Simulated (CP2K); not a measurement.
# UPBE/DZVP-MOLOPT-SR-GTH (core potential) run of SiNHF3 (SMILES [NH][Si](F)(F)F)

What is the energy change on altering one bond length of SiNHF3 at UPBE/DZVP-MOLOPT-SR-GTH (core potential)? 

The results are computed with CP2K 2026.2.

1 further run of the same task is left out (set aside as unsound or not needed).

### 1 The structure to begin with

SiNHF3 has 6 atoms, charge 0, and is taken as a doublet. As SMILES, `[NH][Si](F)(F)F`. Geometry: relaxed at PBE0-D4/def2-TZVP.

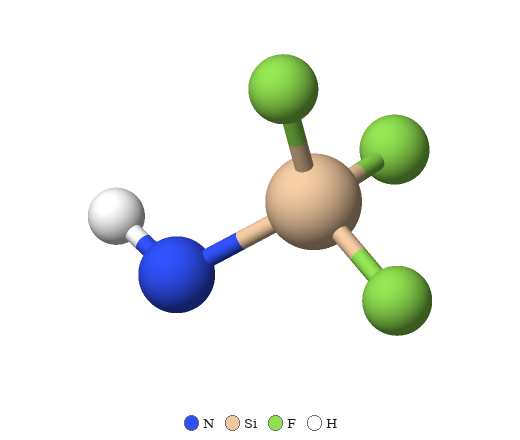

Viewed from a chosen angle; nitrogen blue, silicon light orange, fluorine green, hydrogen white.

### 2 The energy at UPBE/DZVP-MOLOPT-SR-GTH (core potential)

molecule.inp reads:

```
&GLOBAL
 PROJECT molecule
 RUN_TYPE ENERGY
 PRINT_LEVEL MEDIUM
&END GLOBAL
&FORCE_EVAL
 METHOD QUICKSTEP
 &DFT
  BASIS_SET_FILE_NAME BASIS_MOLOPT
  POTENTIAL_FILE_NAME GTH_POTENTIALS
  CHARGE 0
  MULTIPLICITY 2
  UNRESTRICTED_KOHN_SHAM T
  ! Quickstep
  &QS
   METHOD GPW
   EPS_DEFAULT 1.0E-10
  &END QS
  &MGRID
   CUTOFF 400
   REL_CUTOFF 50
   NGRIDS 4
  &END MGRID
  &POISSON
   PERIODIC NONE
   POISSON_SOLVER MULTIPOLE
  &END POISSON
  ! SCF settings
  &SCF
   SCF_GUESS ATOMIC
   EPS_SCF 1.0E-06
   MAX_SCF 50
   &OT ON
    MINIMIZER DIIS
    PRECONDITIONER FULL_ALL
   &END OT
   &OUTER_SCF
    EPS_SCF 1.0E-06
    MAX_SCF 8
   &END OUTER_SCF
  &END SCF
  &XC
   &XC_FUNCTIONAL PBE
   &END XC_FUNCTIONAL
  &END XC
  &PRINT
   &MOMENTS
    PERIODIC F
    REFERENCE COM
    MAX_MOMENT 1
   &END MOMENTS
   &MO_CUBES
    NLUMO 3
    NHOMO -1
    WRITE_CUBE F
   &END MO_CUBES
   &HIRSHFELD OFF
   &END HIRSHFELD
  &END PRINT
 &END DFT
 ! atoms, cell and kinds
 &SUBSYS
  &CELL
   ABC [angstrom] 9.6 9.3 10.5
   PERIODIC NONE
  &END CELL
  &COORD
   N     -0.974500     0.604600     0.713900
   Si     0.193600    -0.089600    -0.346100
   F     -0.087100     0.387600    -1.812600
   F      0.123100    -1.661400    -0.330200
   F      1.652300     0.359600     0.035600
   H     -0.865300     0.335400     1.693200
  &END COORD
  &TOPOLOGY
   &CENTER_COORDINATES
   &END CENTER_COORDINATES
  &END TOPOLOGY
  &KIND N
   BASIS_SET DZVP-MOLOPT-SR-GTH-q5
   POTENTIAL GTH-PBE-q5
  &END KIND
  &KIND Si
   BASIS_SET DZVP-MOLOPT-SR-GTH-q4
   POTENTIAL GTH-PBE-q4
  &END KIND
  &KIND F
   BASIS_SET DZVP-MOLOPT-SR-GTH-q7
   POTENTIAL GTH-PBE-q7
  &END KIND
  &KIND H
   BASIS_SET DZVP-MOLOPT-SR-GTH-q1
   POTENTIAL GTH-PBE-q1
  &END KIND
 &END SUBSYS
&END FORCE_EVAL
```

Command:

```
$ OMP_NUM_THREADS=1 cp2k.psmp -i molecule.inp -o molecule.out
```

Standard output:

```text
CP2K| version string:                                       CP2K version 2026.2
[...]
 GLOBAL| Method name                                                        CP2K
[...]
 GLOBAL| Run type                                                         ENERGY
[...]
 DFT| Spin unrestricted (spin-polarized) Kohn-Sham calculation               UKS
 DFT| Multiplicity                                                             2
[...]
 DFT| Charge                                                                   0
[...]
 FUNCTIONAL| PBE:
 QS| Method:                                                                 GPW
[...]
 QS| Density cutoff [a.u.]:                                                200.0
[...]
 QS| Relative density cutoff [a.u.]:                                        25.0
[...]
                             - Atoms:                                          6
[...]
                             - Spherical basis functions:                     70
[...]
 Number of electrons:                                                         16
[...]
     1 OT DIIS     0.15E+00    1.5     0.09074377       -84.5265063243 -8.45E+01
[...]
    34 OT DIIS     0.15E+00    1.6     0.00000097       -87.3248581261 -1.37E-09
  *** SCF run converged in    34 steps ***
[...]
  Overlap energy of the core charge distribution:               0.00000011056002
  Self energy of the core charge distribution:               -229.45638339384439
  Core Hamiltonian energy:                                     64.72103453122543
  Hartree energy:                                              95.60620092244667
  Exchange-correlation energy:                                -18.19571029647681
  Total energy:                                               -87.32485812608907
[...]
                     Mulliken Population Analysis
 #  Atom  Element  Kind  Atomic population (alpha,beta) Net charge  Spin moment
       1     N        1         3.060535     2.096677    -0.157212     0.963858
       2     Si       2         1.572457     1.558161     0.869382     0.014296
       3     F        3         3.640401     3.637622    -0.278023     0.002779
       4     F        3         3.646412     3.631631    -0.278043     0.014781
       5     F        3         3.646446     3.631386    -0.277832     0.015061
       6     H        4         0.433749     0.444523     0.121728    -0.010774
 # Total charge and spin       16.000000    15.000000     0.000000     1.000000
[...]
  Dipole moment [Debye]
    X= -0.7884942E-01 Y= -0.2697901E+00 Z=  0.1743646E+01  Total=      1.7661558
[...]
 WARNING : did not converge in ot_eigensolver
 number of iterations          299  exceeded maximum
 current gradient / target gradient   1.6577384601133290E-004  /    1.0000000000000001E-005
[...]
 HOMO - LUMO gap [eV] :    1.850750
 ENERGY| Total FORCE_EVAL ( QS ) energy [hartree]            -87.324858126089069
[...]
```

It took 58 s on 1 thread of Arm Neoverse V2, shared host; peak memory 0.97 GiB.

### 3 The distorted shape at the same level

calc.inp reads:

```
&GLOBAL
   PROJECT calc
   RUN_TYPE ENERGY
   PRINT_LEVEL MEDIUM
&END

&FORCE_EVAL
   METHOD QS
   &DFT
      BASIS_SET_FILE_NAME BASIS_MOLOPT
      POTENTIAL_FILE_NAME GTH_POTENTIALS
      MULTIPLICITY 2
      UNRESTRICTED_KOHN_SHAM T
      ! Quickstep
      &QS
         METHOD GPW
         EPS_DEFAULT 1.0E-10
      &END
      &MGRID
         CUTOFF 400
         REL_CUTOFF 50
         NGRIDS 4
      &END
      &POISSON
         PERIODIC NONE
         POISSON_SOLVER MULTIPOLE
      &END
      &SCF
         SCF_GUESS ATOMIC
         EPS_SCF 1.0E-06
         MAX_SCF 40
         &OT
            MINIMIZER DIIS
            PRECONDITIONER FULL_ALL
         &END
         &OUTER_SCF
            EPS_SCF 1.0E-06
            MAX_SCF 10
         &END
      &END
      ! exchange and correlation
      &XC
         &XC_FUNCTIONAL PBE
         &END
      &END
      ! extra output
      &PRINT
         &MOMENTS
            PERIODIC F
            REFERENCE COM
            MAX_MOMENT 1
         &END
         &MO_CUBES
            NLUMO 1
            NHOMO -1
            WRITE_CUBE F
         &END
         &HIRSHFELD OFF
         &END
      &END
   &END
   &SUBSYS
      &CELL
         ABC 9.6 9.4 11.7
         PERIODIC NONE
      &END
      &COORD
         N     -0.749948     0.222854     1.887058
         Si     0.418152    -0.471346     0.827058
         F     -0.087100     0.387600    -1.812600
         F      0.347652    -2.043146     0.842958
         F      1.876852    -0.022146     1.208758
         H     -0.640748    -0.046346     2.866358
      &END
      &TOPOLOGY
         &CENTER_COORDINATES
         &END
      &END
      &KIND N
         BASIS_SET DZVP-MOLOPT-SR-GTH-q5
         POTENTIAL GTH-PBE-q5
      &END
      &KIND Si
         BASIS_SET DZVP-MOLOPT-SR-GTH-q4
         POTENTIAL GTH-PBE-q4
      &END
      &KIND F
         BASIS_SET DZVP-MOLOPT-SR-GTH-q7
         POTENTIAL GTH-PBE-q7
      &END
      &KIND H
         BASIS_SET DZVP-MOLOPT-SR-GTH-q1
         POTENTIAL GTH-PBE-q1
      &END
   &END
&END
```

Command:

```
$ OMP_NUM_THREADS=1 cp2k.psmp calc.inp > calc.out
```

Standard output:

```text
CP2K| version string:                                       CP2K version 2026.2
[...]
 GLOBAL| Method name                                                        CP2K
[...]
 GLOBAL| Run type                                                         ENERGY
[...]
 DFT| Spin unrestricted (spin-polarized) Kohn-Sham calculation               UKS
 DFT| Multiplicity                                                             2
[...]
 DFT| Charge                                                                   0
[...]
 FUNCTIONAL| PBE:
 QS| Method:                                                                 GPW
[...]
 QS| Density cutoff [a.u.]:                                                200.0
[...]
 QS| Relative density cutoff [a.u.]:                                        25.0
[...]
                             - Atoms:                                          6
[...]
                             - Spherical basis functions:                     70
[...]
 Number of electrons:                                                         16
[...]
     1 OT DIIS     0.15E+00    1.8     0.11615729       -84.1264496308 -8.41E+01
[...]
    18 OT DIIS     0.15E+00    1.9     0.00000087       -87.1467367812 -8.10E-10
  *** SCF run converged in    18 steps ***
[...]
  Overlap energy of the core charge distribution:               0.00000009679512
  Self energy of the core charge distribution:               -229.45638339384439
  Core Hamiltonian energy:                                     64.06826990079608
  Hartree energy:                                              96.21495532377085
  Exchange-correlation energy:                                -17.97357870873055
  Total energy:                                               -87.14673678121288
[...]
                     Mulliken Population Analysis
 #  Atom  Element  Kind  Atomic population (alpha,beta) Net charge  Spin moment
       1     N        1         3.004372     2.131307    -0.135679     0.873065
       2     Si       2         1.531573     1.586672     0.881755    -0.055099
       3     F        3         3.799299     3.631280    -0.430579     0.168019
       4     F        3         3.617660     3.605916    -0.223577     0.011744
       5     F        3         3.617809     3.605864    -0.223674     0.011945
       6     H        4         0.429286     0.438960     0.131754    -0.009674
 # Total charge and spin       16.000000    15.000000    -0.000000     1.000000
[...]
  Dipole moment [Debye]
    X=  0.7694925E+00 Y= -0.1551754E+01 Z=  0.5299875E+01  Total=      5.5757270
[...]
 HOMO - LUMO gap [eV] :    0.204026
 ENERGY| Total FORCE_EVAL ( QS ) energy [hartree]            -87.146736781212880
[...]
```

Run time: 1.9 min. Hardware: 1 thread of Arm Neoverse V2, shared host; peak memory 1.1 GiB.

### 4 Results

Level: UPBE/DZVP-MOLOPT-SR-GTH (core potential).

```
                                                          quantity         value
                                         first shape: total energy  -87.32486 Eh
                                        first shape: dipole moment        1.77 D
                   first shape: HOMO energy (highest over α and β)      -7.74 eV
                    first shape: LUMO energy (lowest over α and β)      -5.89 eV
                                                 first shape: ⟨S²⟩         0.753
                                     distorted shape: total energy  -87.14674 Eh
                                    distorted shape: dipole moment        5.58 D
               distorted shape: HOMO energy (highest over α and β)      -7.05 eV
                distorted shape: LUMO energy (lowest over α and β)      -6.84 eV
                                             distorted shape: ⟨S²⟩         0.760
energy change with the Si2–F3 bond stretched from 1.568 to 2.821 Å      4.847 eV
```

**Reading.** With the Si2–F3 bond stretched from 1.568 to 2.821 Å the energy rises by 4.85 eV (112 kcal/mol). The first shape isn't relaxed at this level, so the change isn't measured from a minimum.
